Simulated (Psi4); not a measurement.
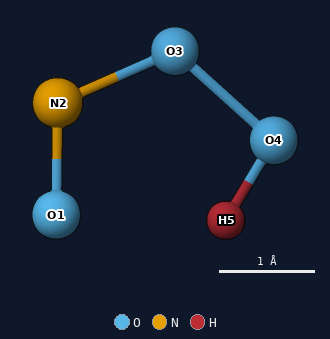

The structure (ball-and-stick view, seen on its broad side; atoms are numbered from 1 in the order of the input). Bond lengths as drawn: H–O 0.98 Å, N–O 1.18 to 1.35 Å and O–O 1.40 Å.

# Single-point calculation, with input and output: NHO3

- system: NHO3 (peroxynitrous acid)
- method: CAM-B3LYP/6-311+G**, RKS (Psi4 1.11)

The geometry comes from this level: PBE0-D4/def2-TZVP.

### Input file (calc.inp)
```
memory 2200 MB

molecule m {
  O      0.25766416    -1.57850713     1.85015526
  N     -1.64740654    -1.18731492     0.75738333
  O     -1.46470782     0.54524268    -1.11304869
  O      0.96111471     1.56257674    -1.41266476
  H      1.89335440     0.65800264    -0.08178735
  units au
  symmetry c1
  no_reorient
  no_com
}

set reference rks
set puream true
set e_convergence 1e-09
set d_convergence 1e-08
set scf_type pk
set dft_radial_points 99
set dft_spherical_points 590

e, wfn = energy("cam-b3lyp/6-311+G**", return_wfn=True)
oeprop(wfn, "LOWDIN_CHARGES", "MULLIKEN_CHARGES", "QUADRUPOLE")
print_variables()
```

Launch command:
```bash
psi4 -n 1 calc.inp calc.out
```

### Output
```
Psi4 1.11 release

   => Loading Basis Set <=

    Name: 6-311+G**
    Role: ORBITAL
    Keyword: BASIS

         ---------------------------------------------------------
                                   SCF
                              RKS Reference
                        1 Threads,   2098 MiB Core
         ---------------------------------------------------------

  ==> Geometry <==

    Molecular point group: c1
    Full point group: C1

    Geometry (in Bohr), charge = 0, multiplicity = 1:

       Center              X                  Y                   Z               Mass
    ------------   -----------------  -----------------  -----------------  -----------------
         O            0.257664160000    -1.578507130000     1.850155260000    15.994914619570
         N           -1.647406540000    -1.187314920000     0.757383330000    14.003074004430
         O           -1.464707820000     0.545242680000    -1.113048690000    15.994914619570
         O            0.961114710000     1.562576740000    -1.412664760000    15.994914619570
         H            1.893354400000     0.658002640000    -0.081787350000     1.007825032230

  Running in c1 symmetry.

  Rotational constants: A =      0.66438  B =      0.27423  C =      0.19411 [cm^-1]
  Rotational constants: A =  19917.59463  B =   8221.12575  C =   5819.20741 [MHz]
  Nuclear repulsion =  124.505206427260205

  Charge       = 0
  Multiplicity = 1
  Electrons    = 32
  Nalpha       = 16
  Nbeta        = 16

  ==> Algorithm <==

  SCF Algorithm Type is PK.
  DIIS enabled.
  MOM disabled.
  Fractional occupation disabled.
  Guess Type is SAD.
  Energy threshold   = 1.00e-09
  Density threshold  = 1.00e-08
  Integral threshold = 1.00e-12

  ==> Primary Basis <==

  Basis Set: 6-311+G**
    Blend: 6-311+G**
    Number of shells: 44
    Number of basis functions: 94
    Number of Cartesian functions: 98
    Spherical Harmonics?: true
    Max angular momentum: 2

  ==> DFT Potential <==

   => LibXC <=

    Version 7.1.2

   => Composite Functional: CAM-B3LYP <=

    CAM-B3LYP Hyb-GGA Exchange-Correlation Functional

    Deriv               =              1
    GGA                 =           TRUE
    Meta                =          FALSE

    Exchange Hybrid     =           TRUE
    MP2 Hybrid          =          FALSE

   => Exchange Functionals <=

    0.3500         Becke 88 [omega = 0.3300]
    0.4600   Short-range recipe for B88 functional - erf [omega = 0.3300]

   => Exact (HF) Exchange <=

    0.4600            HF,LR [omega = 0.3300]
    0.1900               HF

   => Correlation Functionals <=

    0.1900   Vosko, Wilk & Nusair (VWN5)
    0.8100   Lee, Yang & Parr

   => LibXC Density Thresholds  <==

    XC_HYB_GGA_XC_CAM_B3LYP:  1.00E-14

   => Molecular Quadrature <=

    Radial Scheme          =       TREUTLER
    Pruning Scheme         =           NONE
    Nuclear Scheme         =       TREUTLER

    Blocking Scheme        =         OCTREE
    BS radius alpha        =              1
    Pruning alpha          =              1
    Radial Points          =             99
    Spherical Points       =            590
    Total Points           =         283274
    Total Blocks           =           2114
    Max Points             =            256
    Max Functions          =             94
    Weights Tolerance      =       1.00E-15

  ==> Integral Setup <==

  Using in-core PK algorithm.
   Calculation information:
      Number of atoms:                   5
      Number of AO shells:              44
      Number of primitives:             82
      Number of atomic orbitals:        98
      Number of basis functions:        94

      Integral cutoff                 1.00e-12
      Number of threads:                 1

  Performing in-core PK
  Using 29911035 doubles for integral storage.
  We computed 464197 shell quartets total.
  Whereas there are 490545 unique shell quartets.

  Computing range-separated integrals for PK
  We computed 464197 wK shell quartets total.
  Whereas there are 490545 wK unique shell quartets.

  ==> DiskJK: Disk-Based J/K Matrices <==

    J tasked:                  Yes
    K tasked:                  Yes
    wK tasked:                 Yes
    Omega:               3.300E-01
    Memory [MiB]:              913
    Schwarz Cutoff:          1E-12

  Cached 100.0% of DFT collocation blocks in 0.644 [GiB].

  Minimum eigenvalue in the overlap matrix is 7.9455831980E-04.
  Reciprocal condition number of the overlap matrix is 1.0065965317E-04.
    Using symmetric orthogonalization.

  ==> Pre-Iterations <==

  SCF Guess: Superposition of Atomic Densities via on-the-fly atomic UHF (no occupation information).

   -------------------------
    Irrep   Nso     Nmo
   -------------------------
     A         94      94
   -------------------------
    Total      94      94
   -------------------------

  ==> Iterations <==

                        Total Energy        Delta E     RMS |[F,P]|

   @RKS iter SAD:  -280.35652001593274   -2.80357e+02   0.00000e+00
   @RKS iter   1:  -280.71437721867608   -3.57857e-01   6.33273e-03 ADIIS/DIIS
   @RKS iter   2:  -280.58605906309504    1.28318e-01   9.24778e-03 ADIIS/DIIS
   @RKS iter   3:  -280.82167895115623   -2.35620e-01   1.80051e-03 ADIIS/DIIS
   @RKS iter   4:  -280.83033541938852   -8.65647e-03   6.79404e-04 ADIIS/DIIS
   @RKS iter   5:  -280.83168025294782   -1.34483e-03   1.74240e-04 ADIIS/DIIS
   @RKS iter   6:  -280.83180623877405   -1.25986e-04   5.17542e-05 DIIS
   @RKS iter   7:  -280.83181751056333   -1.12718e-05   1.64298e-05 DIIS
   @RKS iter   8:  -280.83181901469948   -1.50414e-06   1.15087e-05 DIIS
   @RKS iter   9:  -280.83181974478754   -7.30088e-07   1.78607e-06 DIIS
   @RKS iter  10:  -280.83181978284910   -3.80616e-08   3.05633e-07 DIIS
   @RKS iter  11:  -280.83181978365855   -8.09450e-10   5.40205e-08 DIIS
   @RKS iter  12:  -280.83181978368549   -2.69438e-11   8.31896e-09 DIIS
  Energy and wave function converged.

  ==> Post-Iterations <==

   Electrons on quadrature grid:
      Ntotal   =   31.9999999829 ; deviation = -1.712e-08

    Orbital Energies [Eh]
    ---------------------

    Doubly Occupied:

       1A    -19.366609     2A    -19.314551     3A    -19.305849
       4A    -14.609939     5A     -1.390279     6A     -1.264465
       7A     -1.078638     8A     -0.801383     9A     -0.708161
      10A     -0.643181    11A     -0.638049    12A     -0.525461
      13A     -0.522626    14A     -0.522261    15A     -0.403724
      16A     -0.395205

    Virtual:

      17A     -0.060060    18A      0.020831    19A      0.070151
      20A      0.107800    21A      0.110241    22A      0.115507
      23A      0.154967    24A      0.179548    25A      0.187734
      26A      0.198007    27A      0.215698    28A      0.216288
      29A      0.226831    30A      0.268591    31A      0.290700
      32A      0.305398    33A      0.321606    34A      0.349770
      35A      0.374580    36A      0.391058    37A      0.463810
      38A      0.544888    39A      0.764433    40A      0.772832
      41A      0.832975    42A      0.930430    43A      1.002885
      44A      1.009238    45A      1.036647    46A      1.042820
      47A      1.072228    48A      1.121402    49A      1.129407
      50A      1.171975    51A      1.245592    52A      1.379480
      53A      1.437260    54A      1.532996    55A      1.617287
      56A      1.778677    57A      1.793042    58A      1.847189
      59A      1.903093    60A      2.075721    61A      2.214955
      62A      2.432855    63A      2.503198    64A      2.582455
      65A      2.680419    66A      2.727527    67A      2.779473
      68A      2.977940    69A      3.043404    70A      3.113156
      71A      3.176115    72A      3.212487    73A      3.326624
      74A      3.354215    75A      3.546263    76A      3.655918
      77A      3.724745    78A      3.823229    79A      3.879213
      80A      4.145026    81A      4.444675    82A      4.823539
      83A      4.880256    84A      4.957665    85A      5.022872
      86A      5.089110    87A      5.351496    88A      5.439538
      89A      5.723241    90A      6.120726    91A     35.387313
      92A     49.778114    93A     49.808027    94A     49.895341

    Final Occupation by Irrep:
              A
    DOCC [    16 ]
    NA   [    16 ]
    NB   [    16 ]

  @RKS Final Energy:  -280.83181978368549

   => Energetics <=

    Nuclear Repulsion Energy =            124.5052064272602053
    One-Electron Energy =                -631.0098072543587477
    Two-Electron Energy =                 249.9533419808381325
    DFT Exchange-Correlation Energy =     -24.2805609374251006
    Empirical Dispersion Energy =           0.0000000000000000
    VV10 Nonlocal Energy =                  0.0000000000000000
    Total Energy =                       -280.8318197836855461

Computation Completed

Properties will be evaluated at   0.000000,   0.000000,   0.000000 [a0]

Properties computed using the SCF density matrix

 Multipole Moments:

 ------------------------------------------------------------------------------------
     Multipole            Electronic (a.u.)      Nuclear  (a.u.)        Total (a.u.)
 ------------------------------------------------------------------------------------

 L = 1.  Multiply by 2.5417464519 to convert [e a0] to [Debye]
 Dipole X            :         11.9158512          -11.6059230            0.3099283
 Dipole Y            :          3.3123143           -3.4187035           -0.1063892
 Dipole Z            :          0.4101727           -0.1845696            0.2256031
 Magnitude           :                                                    0.3978328

 ------------------------------------------------------------------------------------

	total time  =          8 seconds =       0.13 minutes

Properties will be evaluated at   0.000000,   0.000000,   0.000000 [a0]
OEProp: No title given, name of density matrix used for the following properties is 'SCF density'

 Multipole Moments:

 ------------------------------------------------------------------------------------
     Multipole            Electronic (a.u.)      Nuclear  (a.u.)        Total (a.u.)
 ------------------------------------------------------------------------------------

 L = 1.  Multiply by 2.5417464519 to convert [e a0] to [Debye]
 Dipole X            :         11.9158512          -11.6059230            0.3099283
 Dipole Y            :          3.3123143           -3.4187035           -0.1063892
 Dipole Z            :          0.4101727           -0.1845696            0.2256031
 Magnitude           :                                                    0.3978328

 L = 2.  Multiply by 1.3450342976 to convert [e a0^2] to [Debye ang]
 Quadrupole XX       :        -63.7505005           47.6664395          -16.0840610
 Quadrupole XY       :        -17.3658045           17.3095212           -0.0562833
 Quadrupole XZ       :          2.9596474           -2.8946647            0.0649827
 Quadrupole YY       :        -69.7283053           52.1459478          -17.5823575
 Quadrupole YZ       :         53.8732737          -52.2266801            1.6465936
 Quadrupole ZZ       :        -75.1872094           57.2826845          -17.9045248
 Traceless XX        :          5.8048379           -4.6985844            1.1062534
 Traceless YY        :         -0.1729669           -0.2190761           -0.3920430
 Traceless ZZ        :         -5.6318710            4.9176606           -0.7142104

 ------------------------------------------------------------------------------------
  Mulliken Charges: (a.u.)
   Center  Symbol    Alpha    Beta     Spin     Total
       1     O     4.06482  4.06482  0.00000 -0.12964
       2     N     3.55295  3.55295  0.00000 -0.10590
       3     O     3.92303  3.92303  0.00000  0.15394
       4     O     4.09593  4.09593  0.00000 -0.19186
       5     H     0.36327  0.36327  0.00000  0.27346

   Total alpha = 16.00000, Total beta = 16.00000, Total charge = -0.00000

  Lowdin Charges: (a.u.)
   Center  Symbol    Alpha    Beta     Spin     Total
       1     O     4.07477  4.07477  0.00000 -0.14953
       2     N     3.42960  3.42960  0.00000  0.14080
       3     O     4.02705  4.02705  0.00000 -0.05411
       4     O     4.02359  4.02359  0.00000 -0.04718
       5     H     0.44499  0.44499  0.00000  0.11003

  Total alpha = 16.00000, Total beta = 16.00000, Total charge =  0.00000

  Variable Map:
  ----------------------------------------------------------------------------
  "CURRENT ENERGY"              =>    -280.831819783685
  "CURRENT REFERENCE ENERGY"    =>    -280.831819783685
  "DD SOLVATION ENERGY"         =>       0.000000000000
  "DFT FUNCTIONAL TOTAL ENERGY" =>    -280.831819783686
  "DFT TOTAL ENERGY"            =>    -280.831819783686
  "DFT VV10 ENERGY"             =>       0.000000000000
  "DFT XC ENERGY"               =>     -24.280560937425
  "GRID ELECTRONS ALPHA"        =>      15.999999991441
  "GRID ELECTRONS BETA"         =>      15.999999991441
  "GRID ELECTRONS TOTAL"        =>      31.999999982882
  "NUCLEAR REPULSION ENERGY"    =>     124.505206427260
  "ONE-ELECTRON ENERGY"         =>    -631.009807254359
  "PCM POLARIZATION ENERGY"     =>       0.000000000000
  "PE ENERGY"                   =>       0.000000000000
  "SCF ITERATION ENERGY"        =>    -280.831819783685
  "SCF ITERATIONS"              =>      12.000000000000
  "SCF TOTAL ENERGY"            =>    -280.831819783685
  "TWO-ELECTRON ENERGY"         =>     249.953341980838
  "XC GRID RADIAL POINTS"       =>      99.000000000000
  "XC GRID SPHERICAL POINTS"    =>     590.000000000000
  "XC GRID TOTAL POINTS"        =>  283274.000000000000

  Array Variable Map:
  ----------------------------------------------------------------------------
  "CURRENT DIPOLE"              =>       0.309928268033 ... 0.225603098060 1 by 3
  "DIPOLE"                      =>       0.309928268033 ... 0.225603098060 1 by 3
  "QUADRUPOLE"                  =>     -16.084061013496 ... -17.904524848760 1 by 6
  "SCF DIPOLE"                  =>       0.309928268033 ... 0.225603098060 1 by 3
  "SCF TOTAL ENERGIES"          =>    -280.356520015933 ... -280.831819783685 1 by 13

    Psi4 run time: 0:00:08.45
```

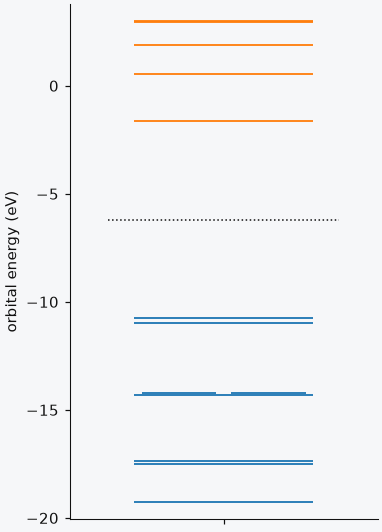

Orbital energies near the frontier; the dotted line parts filled from empty levels, and levels within 0.02 eV of each other stand side by side. Highest filled −10.75 eV, lowest empty −1.63 eV, 9.12 eV apart.

### Results in brief

| quantity | value |
| --- | --- |
| outcome | converged |
| total energy | −280.831820 hartree |
| basis functions | 94 |
| HOMO | −10.75 eV |
| LUMO | −1.63 eV |
| dipole moment | 1.01 D |
| hardware | 1 thread of AMD EPYC (Zen 5), 24 GiB of memory available, shared host |
| wall time | 9.3 s |
| peak memory | 1.1 GiB |
